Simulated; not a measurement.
# Layer-resolved density of states of Mo(111)

The density of states of Mo(111), projected onto the atoms of each layer (r²SCAN, 18 × 18 k-points in the plane). Symbols along the top name the layers, the dashed line is the Fermi level. The brightest or darkest 1 % of values share one colour.

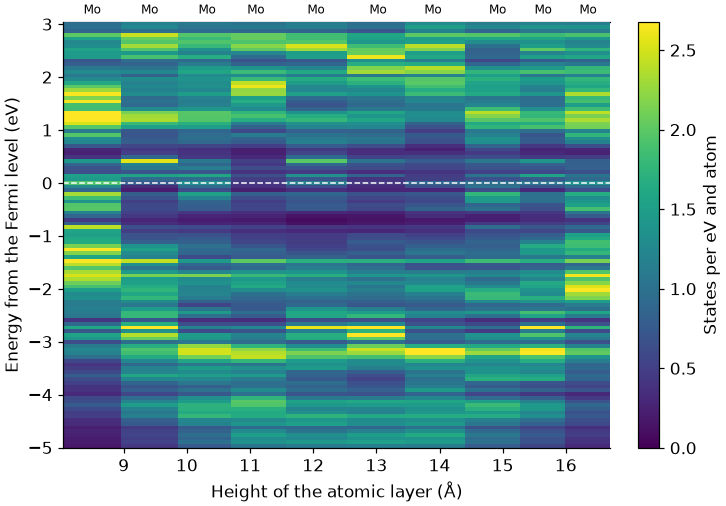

Within 1 eV of the Fermi level the lowest layer holds 1.25 states per eV and atom, the topmost 0.99 and the middle one 0.54. Near the lower face the layers keep the bulk's spacing, near the upper one they are relaxed. Only some of the empty bands were computed, so the map stops below the last of them and may lack states near its top.

Cost of the run (SCF and DOS, r2SCAN, Mo, 10 atoms, k-mesh 18×18×1, cutoff 500 eV): 90 s of wall time on 4 threads of Intel Xeon Platinum 8488C (Sapphire Rapids), shared host.
